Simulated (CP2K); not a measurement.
# MNDOD run of C2HClF2 (SMILES FC(F)=CCl)

Aim: the vertical electron affinity of C2HClF2 at MNDOD, from 2 runs. 

The calculation is run with CP2K 2026.2.

3 further runs of the same task are left out: 1 that didn't finish, 2 set aside as unsound or not needed.

## Step 1: Starting point

The species is C2HClF2 (6 atoms), meant as a singlet with charge 0. SMILES: `FC(F)=CCl`. The shape is that of a GFN2-xTB optimisation.

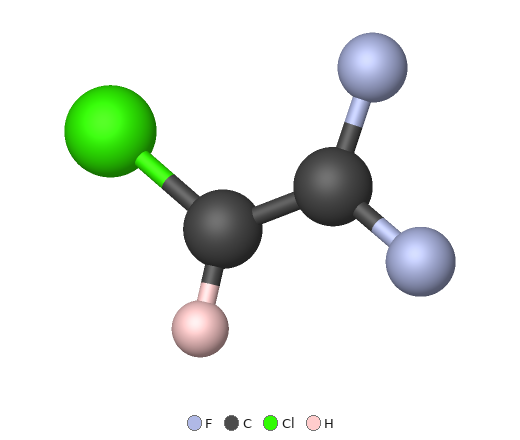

Viewed from a chosen angle; fluorine light blue, carbon dark grey, chlorine green, hydrogen pink.

## Step 2: Energy and forces at MNDOD

Input file job.inp:

```
&GLOBAL
  PROJECT_NAME job
  RUN_TYPE ENERGY_FORCE
  PRINT_LEVEL MEDIUM
&END GLOBAL
&FORCE_EVAL
  METHOD QS
  &DFT
    CHARGE 0
    MULTIPLICITY 1
    &QS
      METHOD MNDOD
      EPS_DEFAULT 1.0E-10
      &SE
        &COULOMB
          CUTOFF [angstrom] 50
          RC_RANGE [angstrom] 0
        &END COULOMB
        &EXCHANGE
          CUTOFF [angstrom] 50
          RC_RANGE [angstrom] 0
        &END EXCHANGE
      &END SE
    &END QS
    # no periodic images
    &POISSON
      PERIODIC NONE
      POISSON_SOLVER ANALYTIC
    &END POISSON
    &SCF
      SCF_GUESS ATOMIC
      EPS_SCF 1.0E-06
      MAX_SCF 50
      &OT ON
        MINIMIZER CG
        PRECONDITIONER FULL_SINGLE_INVERSE
      &END OT
      &OUTER_SCF
        EPS_SCF 1.0E-06
        MAX_SCF 8
      &END OUTER_SCF
    &END SCF
    &PRINT
      &MOMENTS
        PERIODIC F
        REFERENCE COM
        MAX_MOMENT 1
      &END MOMENTS
      &MO_CUBES
        NLUMO 5
        NHOMO -1
        WRITE_CUBE F
      &END MO_CUBES
      &HIRSHFELD OFF
      &END HIRSHFELD
    &END PRINT
  &END DFT
  &SUBSYS
    &CELL
      ABC [angstrom] 10 11.1 10.9
      PERIODIC NONE
    &END CELL
    &COORD
      UNIT bohr
      F      1.7140383    -1.5384449     2.5545696
      C      0.5034419    -1.0620639     0.4113745
      F      0.3755453    -3.1256637    -0.9862103
      C     -0.4151539     1.1906030    -0.1654077
      Cl    -1.9741591     1.7828054    -2.9367856
      H     -0.2037125     2.7527640     1.1224595
    &END COORD
    &TOPOLOGY
      &CENTER_COORDINATES
      &END CENTER_COORDINATES
    &END TOPOLOGY
  &END SUBSYS
  # extra output
  &PRINT
    &FORCES ON
    &END FORCES
  &END PRINT
&END FORCE_EVAL
```

Command:

```
OMP_NUM_THREADS=1 cp2k.psmp job.inp > job.out
```

The program printed:

```text
CP2K| version string:                                       CP2K version 2026.2
[...]
 GLOBAL| Method name                                                        CP2K
[...]
 GLOBAL| Run type                                                   ENERGY_FORCE
[...]
                             - Atoms:                                          6
[...]
                             - Spherical basis functions:                     26
[...]
 Number of electrons:                                                         30
[...]
     1 OT CG       0.80E-01    0.0     0.30844919       -50.7470949069 -5.07E+01
[...]
     6 OT CG       0.16E+00    0.0     0.00000052       -54.8770192155 -4.11E-11
  *** SCF run converged in     6 steps ***
  Core-core repulsion energy [eV]:                           2171.50216613071825
  Core Hamiltonian energy [eV]:                             -2485.82671319217934
  Two-electron integral energy [eV]:                        -2357.91017542891541
  Electronic energy [eV]:                                   -3664.78180090663682
  Total energy [eV]:                                        -1493.27963477591857
  Atomic reference energy [eV]:                              1489.54931897340975
  Heat of formation [kcal/mol]:                               -86.02313280744370
[...]
 SE_DIPOLE| Moment [Debye]          0.22839433      -1.41881128      -0.33235322
 SE_DIPOLE| Derivative [a.u.]       0.00000000       0.00000000       0.00000000
 *** WARNING in qs_scf_post_se.F:140 :: Printing of MO cube files not ***
 *** implemented for Semi-Empirical method.                           ***
 ENERGY| Total FORCE_EVAL ( QS ) energy [hartree]            -54.877019215485625
 FORCES| Atomic forces [hartree/bohr]
 FORCES|   Atom     x               y               z               |f|
 FORCES|      1  1.83389858E-03 -5.96124733E-03  3.16577955E-04   6.24498802E-03
 FORCES|      2  2.17305633E-02 -4.96864084E-02  1.57264707E-02   5.64648425E-02
 FORCES|      3  1.88496911E-03 -8.74241287E-03 -1.14119714E-03   9.01583175E-03
 FORCES|      4 -1.83200789E-02  4.40876105E-02 -1.19559817E-02   4.92167471E-02
 FORCES|      5 -4.93781363E-03  4.22806643E-03 -7.47879056E-03   9.90913000E-03
 FORCES|      6 -2.19153847E-03  1.60743917E-02  4.53292076E-03   1.68444732E-02
 FORCES| Sum     5.68989300E-16 -5.55111512E-16 -9.43689571E-16
 FORCES| Total atomic force                                       1.23387504E-15
[...]
```

It took 2.3 s on 1 thread of AMD EPYC 7R43 (Zen 3), shared host; peak memory 0.18 GiB.

## Step 3: The doublet anion at the same level

Input file calc.inp:

```
&GLOBAL
 PROJECT calc
 RUN_TYPE ENERGY_FORCE
 PRINT_LEVEL MEDIUM
&END GLOBAL

&FORCE_EVAL
 METHOD QUICKSTEP
 &DFT
  CHARGE -1
  MULTIPLICITY 2
  UKS T
  &QS
   METHOD MNDOD
   EPS_DEFAULT 1.0E-10
   &SE
    &COULOMB
     CUTOFF [angstrom] 50
     RC_RANGE [angstrom] 0
    &END COULOMB
    &EXCHANGE
     CUTOFF [angstrom] 50
     RC_RANGE [angstrom] 0
    &END EXCHANGE
   &END SE
  &END QS
  &POISSON
   PERIODIC NONE
   POISSON_SOLVER ANALYTIC
  &END POISSON
  &SCF
   SCF_GUESS ATOMIC
   EPS_SCF 1.0E-06
   MAX_SCF 100
   &DIAGONALIZATION
    ALGORITHM STANDARD
   &END DIAGONALIZATION
   &MIXING
    METHOD DIRECT_P_MIXING
    ALPHA 0.4
   &END MIXING
  &END SCF
  &PRINT
   &MOMENTS
    PERIODIC F
    REFERENCE COM
    MAX_MOMENT 1
   &END MOMENTS
   &MO ON
    ENERGIES T
    OCCUPATION_NUMBERS T
    NDIGITS 6
    &EACH
     QS_SCF 0
    &END EACH
    ADD_LAST NUMERIC
   &END MO
   &HIRSHFELD OFF
   &END HIRSHFELD
  &END PRINT
 &END DFT
 &SUBSYS
  &CELL
   ABC [angstrom] 10 11.1 10.9
   PERIODIC NONE
  &END CELL
  &COORD
   UNIT bohr
   F      1.7140383    -1.5384449     2.5545696
   C      0.5034419    -1.0620639     0.4113745
   F      0.3755453    -3.1256637    -0.9862103
   C     -0.4151539     1.1906030    -0.1654077
   Cl    -1.9741591     1.7828054    -2.9367856
   H     -0.2037125     2.7527640     1.1224595
  &END COORD
  &TOPOLOGY
   &CENTER_COORDINATES
   &END CENTER_COORDINATES
  &END TOPOLOGY
 &END SUBSYS
 &PRINT
  &FORCES ON
  &END FORCES
 &END PRINT
&END FORCE_EVAL
```

Command:

```
OMP_NUM_THREADS=1 cp2k.psmp -i calc.inp > calc.out 2>&1
```

The program printed:

```text
CP2K| version string:                                       CP2K version 2026.2
[...]
 GLOBAL| Method name                                                        CP2K
[...]
 GLOBAL| Run type                                                   ENERGY_FORCE
[...]
                             - Atoms:                                          6
[...]
                             - Spherical basis functions:                     26
[...]
 Number of electrons:                                                         16
[...]
     1 P_Mix/Diag. 0.40E+00    0.0     0.34794753       -49.7932544875 -4.98E+01
[...]
    47 DIIS/Diag.  0.84E-06    0.0     0.00000098       -54.8605124153 -7.08E-12
  *** SCF run converged in    47 steps ***
  Core-core repulsion energy [eV]:                           2171.50216613071825
  Core Hamiltonian energy [eV]:                             -2535.31152562532179
  Two-electron integral energy [eV]:                        -2258.04220481263883
  Electronic energy [eV]:                                   -3664.33262803164143
  Total energy [eV]:                                        -1492.83046190092296
  Atomic reference energy [eV]:                              1489.54931897340975
  Heat of formation [kcal/mol]:                               -75.66495941813780
[...]
 SE_DIPOLE| Moment [Debye]         -1.50564044       1.23941398      -2.30636646
 SE_DIPOLE| Derivative [a.u.]       0.00000000       0.00000000       0.00000000
 ENERGY| Total FORCE_EVAL ( QS ) energy [hartree]            -54.860512415336729
 FORCES| Atomic forces [hartree/bohr]
 FORCES|   Atom     x               y               z               |f|
 FORCES|      1  1.69432179E-02 -1.89533473E-02  2.31658972E-02   3.43941971E-02
 FORCES|      2  1.36923473E-02 -3.14486582E-02  9.82019667E-03   3.56782110E-02
 FORCES|      3  3.95787857E-03 -2.30879240E-02 -4.95932954E-03   2.39439343E-02
 FORCES|      4  3.11220228E-02  2.97520860E-02  7.84145020E-02   8.94572582E-02
 FORCES|      5 -6.61823824E-02  3.07146486E-02 -1.14565972E-01   1.35826578E-01
 FORCES|      6  4.66915903E-04  1.30231950E-02  8.12470552E-03   1.53568375E-02
 FORCES| Sum     3.05311332E-16  0.00000000E+00  7.49400542E-16
 FORCES| Total atomic force                                       8.09207131E-16
[...]
```

It took 1.5 s on 1 thread of AMD EPYC 7R43 (Zen 3), shared host; peak memory 0.18 GiB.

## Step 4: What came out

Level: MNDOD.

| quantity | value |
| --- | --- |
| singlet C2HClF2: total energy | -54.87702 Eh |
| singlet C2HClF2: dipole moment | 1.48 D |
| singlet C2HClF2: heat of formation at this unrelaxed shape | -86.0 kcal/mol |
| singlet C2HClF2: largest force on an atom | 2.904 eV/Å |
| doublet anion: total energy | -54.86051 Eh |
| doublet anion: HOMO energy (highest over α and β) | -0.14 eV |
| doublet anion: heat of formation at this unrelaxed shape | -75.7 kcal/mol |
| doublet anion: largest force on an atom | 6.984 eV/Å |
| vertical electron affinity (to the doublet anion) | -0.449 eV |

In words: The anion lies 0.45 eV (10.4 kcal/mol) above the neutral: the electron isn't bound at this level. The largest force (singlet C2HClF2) is 2.90 eV/Å: the shape isn't a stationary point for this species at this level.
